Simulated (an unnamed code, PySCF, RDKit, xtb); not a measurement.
**Which structure has the formula C2H8BClSi?**

Task: start from the formula C2H8BClSi, draw up candidate structures, narrow them down in stages, and characterise the one that lies lowest at 298.15 K.

Plan: many cheap relaxations first (GFN2-xTB), then density-functional screening, relaxation at B3LYP/6-31G*, vibrations and a final energy. The numbers are computed, not measured.

4 further runs of the same task are left out: 4 set aside as unsound or not needed.

**1. Possible bonding patterns**

All bonding patterns within simple valence rules are listed by program: one Lewis structure each, at most two rings and one unusual centre or charged pair. O–O, O–halogen and N–halogen bonds and N–N–N chains are not drawn. That gives 81 candidates.

c002 C[B-](C)([SiH2+])Cl; c010 CBC[SiH2]Cl; c022 C[BH-](C)[SiH+]Cl; c032 C[SiH+][B@H-](C)Cl; c070 [SiH3]BCCCl; c073 CB[SiH2]CCl; c088 [SiH2+][BH2-]CCCl; c095 B[Si@H](C)CCl; c098 [SiH3]C[CH+][BH2-]Cl; c106 CC[SiH+][BH2-]Cl; c113 [CH2+][BH2-]C[SiH2]Cl; c117 [BH3-][CH+][SiH2]CCl; c123 B[SiH2]CCCl; c133 CB[C@H]([SiH3])Cl; c156 [SiH3]C[BH2-][CH+]Cl; c163 [BH3-][C+](Cl)C[SiH3]; c171 C[CH+][B@H-]([SiH3])Cl; c218 [BH3-][CH+][C@H]([SiH3])Cl; c224 B[C@](C)([SiH3])Cl; c235 [SiH3][CH+][BH2-]CCl; c250 [CH2+][B@-](C)([SiH3])Cl; c256 C[SiH2][CH+][BH2-]Cl; c264 C[SiH+][BH2-]CCl; c293 CCB([SiH3])Cl; c315 CB(Cl)C[SiH3]; c323 C[BH2-][CH+][SiH2]Cl; c338 BC[C@H]([SiH3])Cl; c372 B[Si@H](Cl)CC; c375 C[B@H-]([SiH2+])CCl; c421 C[C+]([SiH3])[BH2-]Cl; c422 C[SiH2]CBCl; c426 B[Si](C)(C)Cl; c431 C[C@H](Cl)[BH2-][SiH2+]; c433 C[SiH](C)BCl; c444 CCB[SiH2]Cl; c451 [BH3-][Si+](Cl)CC; c505 C[BH2-][C+]([SiH3])Cl; c514 C[B@H-](Cl)[CH+][SiH3]; c518 BCC[SiH2]Cl; c520 CC[BH2-][SiH+]Cl; and 41 more.

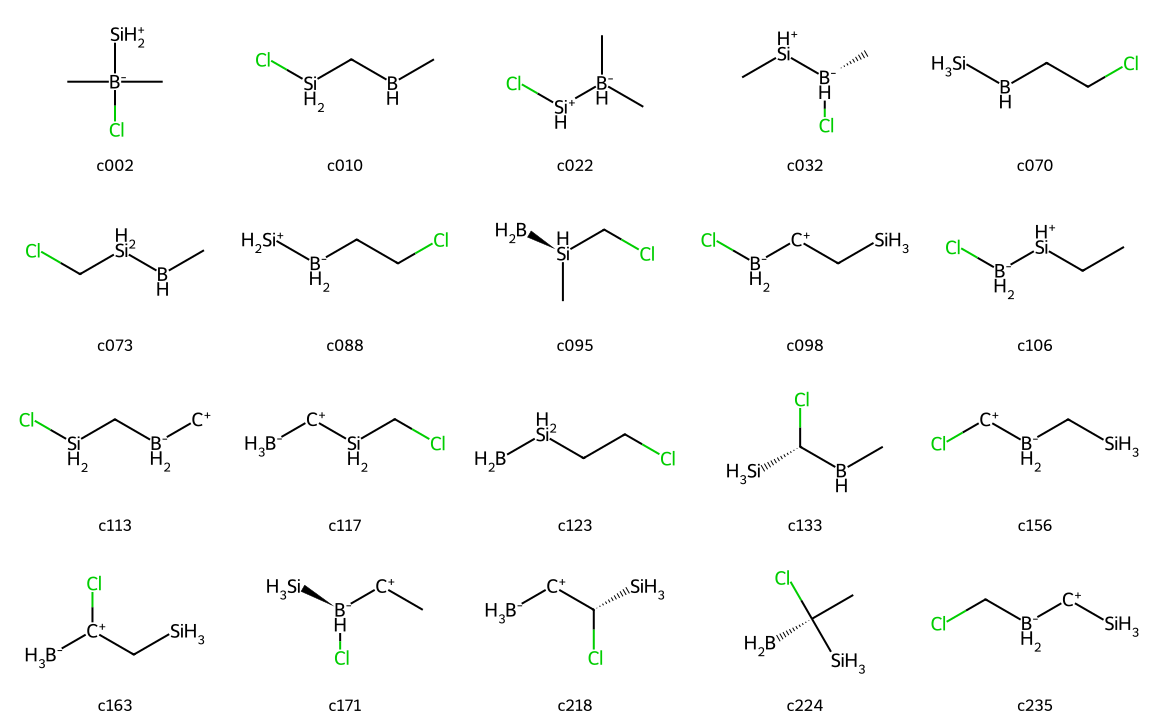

Structural formulas of the candidates (the first 20).

Candidates are built by distance geometry, with a force field where one applies, in up to four conformers (letters a to d). 1 start with atoms placed at random is added, to find patterns that the rules miss.

**2. Cheap relaxation of all starts**

All 157 starts are relaxed the same way. One of them, c843b (enumerated, embedded by distance geometry and UFF), in full:

Contents of start.xyz:

```xyz
13
c843b
C     -1.204788    -0.466075    -0.802186
C      0.032695    -1.290414    -0.539418
B     -2.686765    -1.064907    -0.815650
Cl    -1.936115     2.451812     0.367247
Si    -1.017488     1.372456    -1.145203
H     -3.179293    -0.869976    -1.853566
H     -2.690031    -2.242892    -0.572894
H     -3.326659    -0.539294     0.036596
H      0.579376    -0.913529     0.306538
H     -0.293572    -2.397034    -0.369078
H      0.648353    -1.255959    -1.422083
H     -1.580293     1.629825    -2.423628
H      0.437944     1.700730    -1.144522
```

On the command line:

```sh
$ xtb start.xyz --gfn 2 --opt
```

What it wrote, cut to the lines that bear on the results:

```text
* xtb version 6.7.1
[...]
          :  # basis functions                  40          :
[...]
          :  # electrons                        30          :
[...]
          :  Hamiltonian                  GFN2-xTB          :
[...]
          :  net charge                          0          :
          :  unpaired electrons                  0          :
[...]
   *** convergence criteria satisfied after 16 iterations ***
[...]
   *** GEOMETRY OPTIMIZATION CONVERGED AFTER 44 ITERATIONS ***
[...]
   *** convergence criteria satisfied after 3 iterations ***
[...]
         ::                     SUMMARY                     ::
         :::::::::::::::::::::::::::::::::::::::::::::::::::::
         :: total energy             -15.905664138743 Eh    ::
         :: gradient norm              0.000741818979 Eh/a0 ::
         :: HOMO-LUMO gap              4.045967651925 eV    ::
         ::.................................................::
         :: SCC energy               -16.059745798776 Eh    ::
         :: -> isotropic ES            0.039886951441 Eh    ::
         :: -> anisotropic ES          0.004624971804 Eh    ::
         :: -> anisotropic XC          0.002709363831 Eh    ::
         :: -> dispersion             -0.008827371669 Eh    ::
         :: repulsion energy           0.154081660033 Eh    ::
         :: add. restraining           0.000000000000 Eh    ::
         :: total charge              -0.000000000000 e     ::
         :::::::::::::::::::::::::::::::::::::::::::::::::::::
[...]
        15        2.0000           -0.3971516             -10.8070 (HOMO)
        16                         -0.2484650              -6.7611 (LUMO)
[...]
          | TOTAL ENERGY              -15.905664138743 Eh   |
          | GRADIENT NORM               0.000741818979 Eh/α |
          | HOMO-LUMO GAP               4.045967651925 eV   |
           -------------------------------------------------
[...]
```

**3. The minima found**

157 of the 157 relaxations converged; 37 ended on a minimum already found. 120 distinct structures remain, the lowest 22 here:

| label | start | SMILES after | spin | energy (kcal/mol) | note |
| --- | --- | --- | --- | --- | --- |
| c010b | drawn | CBC[SiH2]Cl | singlet | 0.0 |  |
| c323b | drawn | CBC[SiH2]Cl | singlet | 0.0 | bonds changed |
| c010a | drawn | CBC[SiH2]Cl | singlet | 0.0 |  |
| c843b | drawn | B[C@H](C)[SiH2]Cl | singlet | 1.3 | bonds changed |
| c645a | drawn | B[C@H](C)[SiH2]Cl | singlet | 1.4 |  |
| c640b | drawn | B[C@H](C)[SiH2]Cl | singlet | 1.5 | bonds changed |
| c738b | drawn | BCC[SiH2]Cl | singlet | 3.9 | bonds changed |
| c514b | drawn | CB(Cl)C[SiH3] | singlet | 4.0 | bonds changed |
| c315a | drawn | CB(Cl)C[SiH3] | singlet | 4.0 |  |
| c518b | drawn | BCC[SiH2]Cl | singlet | 4.0 |  |
| c738a | drawn | BCC[SiH2]Cl | singlet | 4.0 | bonds changed |
| c315b | drawn | CB(Cl)C[SiH3] | singlet | 4.1 |  |
| c171b | drawn | C[C@H]([SiH3])BCl | singlet | 4.2 | bonds changed |
| c518a | drawn | BCC[SiH2]Cl | singlet | 4.3 |  |
| c171a | drawn | C[C@H]([SiH3])BCl | singlet | 4.3 | bonds changed |
| c701a | drawn | BC[Si@H](C)Cl | singlet | 4.8 | bonds changed |
| c719b | drawn | BC[Si@H](C)Cl | singlet | 4.9 | bonds changed |
| c701b | drawn | BC[Si@H](C)Cl | singlet | 4.9 | bonds changed |
| c250a | drawn | CB(Cl)C[SiH3] | singlet | 5.2 | bonds changed |
| c256a | drawn | C[SiH2]CBCl | singlet | 6.7 | bonds changed |
| c837a | drawn | C[SiH2]CBCl | singlet | 6.8 | bonds changed |
| c256b | drawn | C[SiH2]CBCl | singlet | 6.8 | bonds changed |

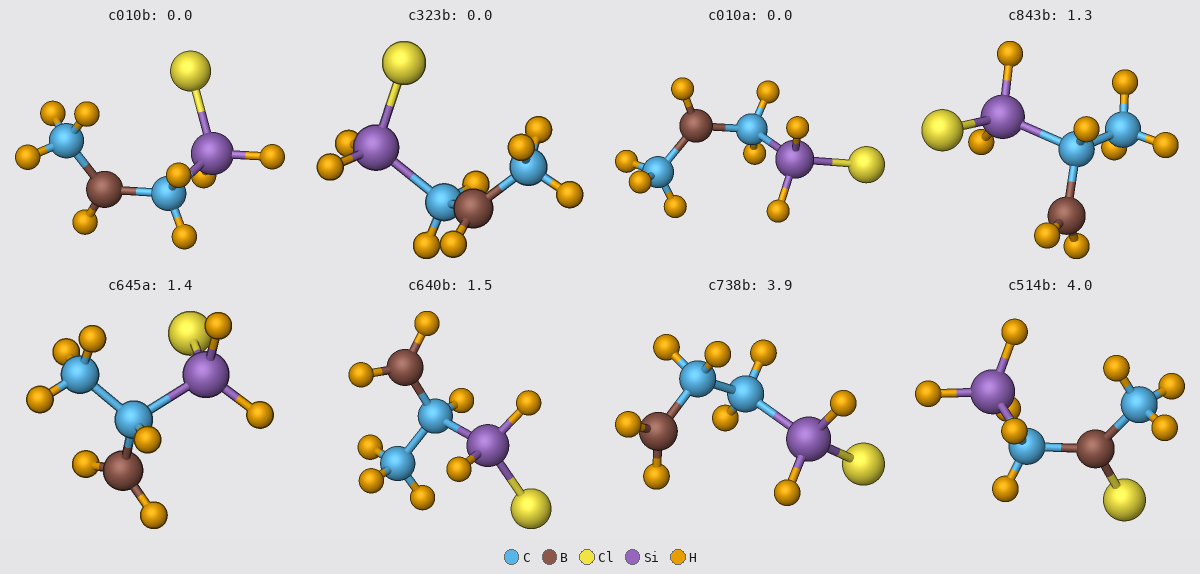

The 8 lowest minima that did not fall apart, with their GFN2-xTB energies in kcal/mol.

**4. Single points on the low minima**

A choice of the minima (the low ones first, few conformers of a pattern, up to a cap) and the lowest that fell apart get a single point at r2SCAN-D4/def2-SVP on the tight-binding geometry, and one at HF/STO-3G for comparison. The lowest singlets are also tried as triplets at the same geometry (label ending in t). Within 25 kcal/mol but not screened, among others: c010a, c640b, c738a, c315b, c518a, c701b, c250a, c256b, c609b, c002a and 32 more. The first, c010b:

Contents of input.yaml:

```yaml
crystal:
  periodic: [false, false, false]
  atoms:
    - {symbol: C, position_ang: [-0.193503, -1.700232, -0.594904]}
    - {symbol: C, position_ang: [2.281779, -0.721276, -1.200904]}
    - {symbol: B, position_ang: [0.907199, -1.310521, -1.645688]}
    - {symbol: Cl, position_ang: [0.789674, 1.780000, 0.177650]}
    - {symbol: Si, position_ang: [2.184497, 1.185302, -1.151566]}
    - {symbol: H, position_ang: [-0.574859, -2.705735, -0.768485]}
    - {symbol: H, position_ang: [0.129044, -1.639318, 0.441704]}
    - {symbol: H, position_ang: [-1.053646, -1.039391, -0.707605]}
    - {symbol: H, position_ang: [0.668914, -1.415179, -2.791563]}
    - {symbol: H, position_ang: [3.088898, -0.966293, -1.890514]}
    - {symbol: H, position_ang: [2.586576, -1.054190, -0.207665]}
    - {symbol: H, position_ang: [3.472422, 1.724921, -0.712214]}
    - {symbol: H, position_ang: [1.820081, 1.745802, -2.451860]}
basis:
  gaussian:
    orbitals: def2-SVP
scf:
  lower_state_search: "off"
hamiltonian:
  xc: {name: r2SCAN}
  dispersion: d4
```

On the command line:

```sh
$ dft run input.yaml --threads 2 --pin off --max-ram 4350MiB --events-out events.jsonl --progress --plain --runs-dir runs
```

What it wrote, cut to the lines that bear on the results:

```text
Warning: RAYON_NUM_THREADS=2 ignored (pool sized by the plan → 2); use --threads N
Functional definition: r2SCAN
  name "r2SCAN"
[...]
1325 factors; their error is unknown
[...]
mean field -23270.64898685 eV, -855.1805768545 hartree, gradient 2.9e-6 eV, S^2 0.000000; 0 other end points of the search recorded, 0 dependent functions left out
reference -23270.64899770 eV, -855.1805772532 hartree; 28, 28 occupied and 90, 90 virtual orbitals, 1325 factors
Total energy: -23270.72612360 eV, -855.1834115775 hartree
Checks for a lower state left out: stability, starts, cluster_reference, orbital_swaps, neighbouring_geometries, increment
```

Wall time 2.7 s (2 threads of Arm Neoverse V1, shared host).

Relative energies in kcal/mol, each column from its lowest structure that stays in one piece:

| label | SMILES | spin | GFN2-xTB | HF/STO-3G | r2SCAN-D4/def2-SVP |
| --- | --- | --- | --- | --- | --- |
| c514b | CB(Cl)C[SiH3] | singlet | 4.0 | 2.4 | 0.0 |
| c315a | CB(Cl)C[SiH3] | singlet | 4.0 | 2.5 | 0.0 |
| c256a | C[SiH2]CBCl | singlet | 6.7 | 3.8 | 3.8 |
| c837a | C[SiH2]CBCl | singlet | 6.8 | 3.9 | 4.3 |
| c010b | CBC[SiH2]Cl | singlet | 0.0 | 1.3 | 4.8 |
| c323b | CBC[SiH2]Cl | singlet | 0.0 | 1.2 | 4.8 |
| c701a | BC[Si@H](C)Cl | singlet | 4.8 | 0.0 | 7.5 |
| c719b | BC[Si@H](C)Cl | singlet | 4.9 | 0.7 | 7.5 |
| c887b | CB(C)[SiH2]Cl | singlet | 7.8 | 7.2 | 12.8 |
| c171b | C[C@H]([SiH3])BCl | singlet | 4.2 | 17.3 | 16.4 |
| c171a | C[C@H]([SiH3])BCl | singlet | 4.3 | 17.4 | 17.0 |
| c638a | [SiH3]CCBCl | singlet | 7.5 | 21.3 | 21.0 |
| c645a | B[C@H](C)[SiH2]Cl | singlet | 1.4 | 15.6 | 21.8 |
| c843b | B[C@H](C)[SiH2]Cl | singlet | 1.3 | 15.8 | 22.3 |
| c518b | BCC[SiH2]Cl | singlet | 4.0 | 17.0 | 25.9 |
| c738b | BCC[SiH2]Cl | singlet | 3.9 | 17.3 | 26.6 |
| c256at | C[SiH2]CBCl | triplet | – | – | 114.2 |
| c514bt | CB(Cl)C[SiH3] | triplet | – | – | 118.5 |
| c875 | [BH2][CH][SiH2].[CH2][ClH] ‡ | singlet | 153.8 | 291.4 | 190.4 |

‡ marks the bonded skeleton alone, with all bonds drawn single: no Lewis structure was assigned that passes a check against the bond lengths.

Measured from c514b, GFN2-xTB misplaces c738b by 27 kcal/mol against r2SCAN-D4/def2-SVP, so minima dropped on its energies alone could hide the lowest isomer.

**5. Relaxing the best candidates**

6 candidates are relaxed at B3LYP/6-31G* (chosen among the lowest in one piece). The first, c514b:

Contents of input.yaml:

```yaml
crystal:
  periodic: [false, false, false]
  atoms:
    - {symbol: C, position_ang: [0.496990, 1.166306, 0.621523]}
    - {symbol: C, position_ang: [-0.244081, -1.007554, -0.899340]}
    - {symbol: B, position_ang: [0.839791, -0.034626, -0.348406]}
    - {symbol: Cl, position_ang: [2.472118, -0.226764, -0.867200]}
    - {symbol: Si, position_ang: [-1.008100, -0.296086, -2.508655]}
    - {symbol: H, position_ang: [0.873726, 0.966469, 1.624935]}
    - {symbol: H, position_ang: [0.970543, 2.094163, 0.304655]}
    - {symbol: H, position_ang: [-0.571777, 1.345440, 0.709926]}
    - {symbol: H, position_ang: [-1.066227, -1.154723, -0.199395]}
    - {symbol: H, position_ang: [0.153991, -1.990377, -1.151060]}
    - {symbol: H, position_ang: [-1.704647, 0.956569, -2.204530]}
    - {symbol: H, position_ang: [-1.964713, -1.285534, -3.011971]}
    - {symbol: H, position_ang: [0.033412, -0.054361, -3.506789]}
basis:
  gaussian: {orbitals: 6-31G_st_-spherical.json}
hamiltonian: {xc: {name: B3LYP}}
relax: {f_tol: 0.003}
scf: {lower_state_search: "off"}
```

The basis set 6-31G* is read from a file made from the Basis Set Exchange's data (not shown).

On the command line:

```sh
$ dft run input.yaml --threads 2 --pin off --max-ram 4350MiB --events-out events.jsonl --progress --plain --runs-dir runs
```

What it wrote, cut to the lines that bear on the results:

```text
Warning: RAYON_NUM_THREADS=2 ignored (pool sized by the plan → 2); use --threads N
[...]
Functional definition: B3LYP
  name "B3LYP"
[...]
1130 factors; integrals over basis functions are off by at most 6.8e-4 eV
[...]
mean field -23282.68641919 eV, -855.6229443337 hartree, gradient 3.0e-6 eV, S^2 0.000000; 0 other end points of the search recorded, 0 dependent functions left out
[...]
Atom 9 at     0.203314    -1.971431    -1.164409 Å, force     0.000031    -0.000259    -0.000030 eV/Å
Atom 10 at    -1.651371     0.994212    -2.278399 Å, force    -0.000108     0.000191     0.000083 eV/Å
Atom 11 at    -2.066562    -1.274699    -2.986945 Å, force    -0.000137     0.000122    -0.000416 eV/Å
Atom 12 at     0.004822    -0.180462    -3.586906 Å, force    -0.000088    -0.000065    -0.000462 eV/Å
Dipole moment:    -0.330942    -0.032241     0.181364 e Å
Checks for a lower state left out: stability, starts, cluster_reference, orbital_swaps, neighbouring_geometries, increment
```

Run time: 32 s. Hardware: 2 threads of Arm Neoverse V1, shared host.

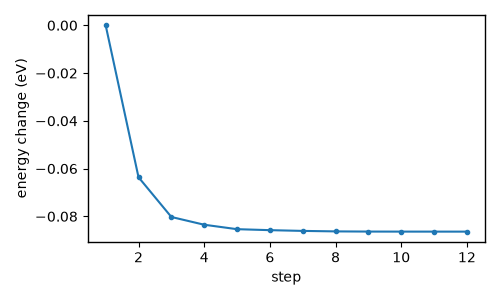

Energy along the run, all evaluated steps.

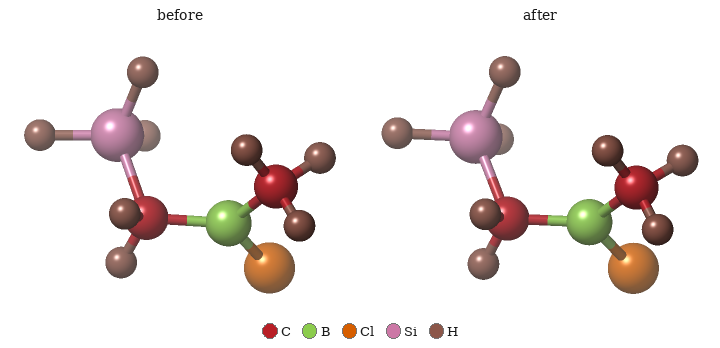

Before and after, at one scale.

After the run. Bond lengths: C1–B3 1.570 Å, C2–B3 1.556 Å, B3–Cl4 1.794 Å, C2–Si5 1.907 Å, C1–H6 1.101 Å, C1–H7 1.096 Å, C1–H8 1.096 Å, C2–H9 1.098 Å, C2–H10 1.096 Å, Si5–H11 1.488 Å, Si5–H12 1.488 Å, Si5–H13 1.486 Å. Some angles: C1–B3–C2 124.7°, C1–B3–Cl4 117.4°, C2–B3–Cl4 118.0°, B3–C2–Si5 111.2°, B3–C1–H6 108.6°, B3–C1–H7 112.4°, B3–C1–H8 113.3°, B3–C2–H9 111.1°, B3–C2–H10 113.0°, Si5–C2–H9 105.7°.

(Continued in part 2 of 3.)
